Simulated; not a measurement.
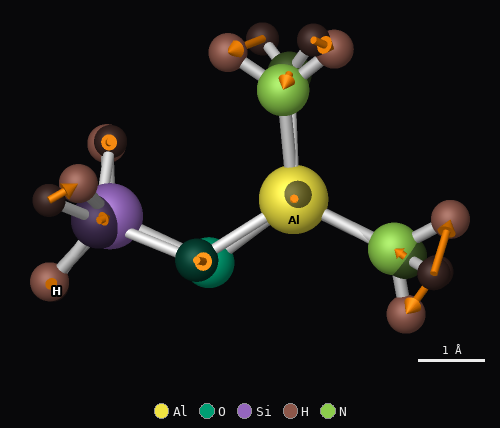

A relaxation of AlSiN2H7O. The starting structure is drawn faded, the final one solid; orange arrows show the displacements, at their true length. The two geometries are superimposed by the best rigid fit.

A ball-and-stick model, seen at a tilt.

The run prepares the start of a later molecular dynamics calculation, from a guessed geometry.

Level of theory: RKS r2SCAN/STO-3G.

Input file:
```yaml
crystal:
  periodic: [false, false, false]
  atoms:
    - { symbol: Al, position_ang: [0.0, 0.0, 0.0] }
    - { symbol: O, position_ang: [0.0, 0.0, 1.78] }
    - { symbol: Si, position_ang: [-1.3147, -0.4067, 2.7436] }
    - { symbol: H, position_ang: [-2.239, -1.2403, 1.9804] }
    - { symbol: H, position_ang: [-0.8506, -1.1432, 3.9157] }
    - { symbol: H, position_ang: [-1.9987, 0.8095, 3.1733] }
    - { symbol: "N", position_ang: [1.6627, 0.0, -0.96] }
    - { symbol: H, position_ang: [2.1293, -0.9179, -1.2118] }
    - { symbol: H, position_ang: [2.1141, 0.9179, -1.2382] }
    - { symbol: "N", position_ang: [-1.6627, 0.0, -0.96] }
    - { symbol: H, position_ang: [-2.3316, -0.8164, -0.8614] }
    - { symbol: H, position_ang: [-1.9118, 0.8164, -1.5886] }
basis:
  gaussian: { orbitals: STO-3G }
hamiltonian:
  xc: r2scan
relax:
  f_tol: 0.02
  max_steps: 40
output:
  orbitals: {}
```

Command:
```bash
dft run input.yaml --threads 1 --pin off --max-ram 2048MiB --backend cpu --events-out ev --progress --plain --runs-dir out
```

**Atoms of which element are displaced furthest, and by how much?**

Hydrogen: up to 1.12 Å, against 0.53 Å for oxygen.

**Describe the change and its energy.**

After 19 accepted moves (22 points after the start) the energy has fallen by 2.054 eV. Largest force component: 3.2 eV/Å at the start, 0.0092 eV/Å at the end. The line search rejected the trial steps at points 14, 17, 20 of the run, counted from 0. The largest move after the best rigid fit is that of H8, 1.12 Å. Largest moves by element: H 1.12 Å, O 0.53 Å, N 0.35 Å, Si 0.24 Å, Al 0.09 Å. Some distances before and after: Al1–N10 1.920 → 1.733 Å, Al1–O2 1.780 → 1.696 Å, N10–H11 1.060 → 1.032 Å, Si3–H5 1.460 → 1.449 Å. Among the angles between lasting bonds that change: H11–N10–H12 120.0° → 108.5°, Al1–O2–Si3 125.0° → 117.9°, Al1–N10–H11 120.0° → 126.2°. Among other motions, groups turn about Al1–N7 by about 90°, Al1–N10 by about 60°, O2–Si3 by about 35°.

Limits of the set-up: STO-3G is a minimal basis, so the numbers are rough.

Timing: the r2SCAN/STO-3G relaxation behind this (12 atoms in its input) needed 75 s of wall time on one thread of Intel Xeon Platinum 8488C (Sapphire Rapids), with a peak memory of 0.18 GiB. The host was shared, so the time is rough. The program was a development build.
